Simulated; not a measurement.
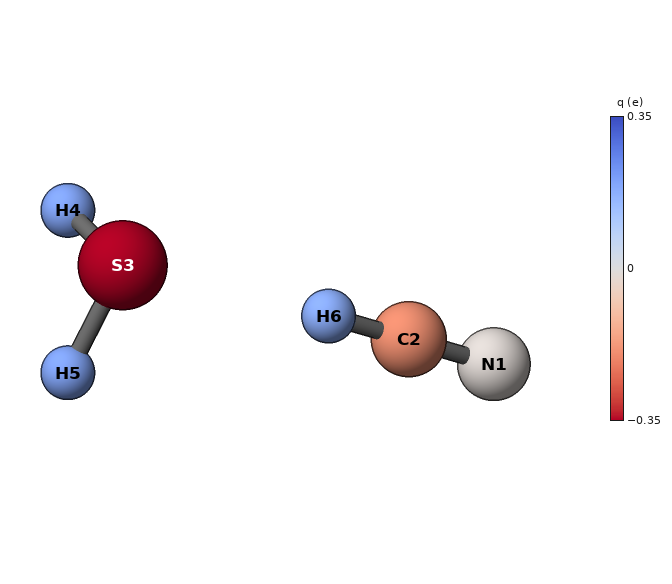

Atoms are coloured by their Mulliken charges. Computed geometry: PBE0-D4/def2-TZVP optimisation. No frequency run is at hand to confirm it as a minimum. Method: RKS PBE0-D4/def2-TZVP.

List the Mulliken charges.

| atom | value (e) |
| --- | --- |
| N1 | −0.01 |
| C2 | −0.19 |
| S3 | −0.35 |
| H4 | 0.19 |
| H5 | 0.19 |
| H6 | 0.17 |

Mulliken values depend strongly on the basis set and can even reverse the polarity of a bond.

Timing: the PBE0-D4/def2-TZVP run behind this (6 atoms in its input) took 14 s of wall time on 2 threads of Arm Neoverse V1. The host was shared, so the time is rough. The program was a development build.
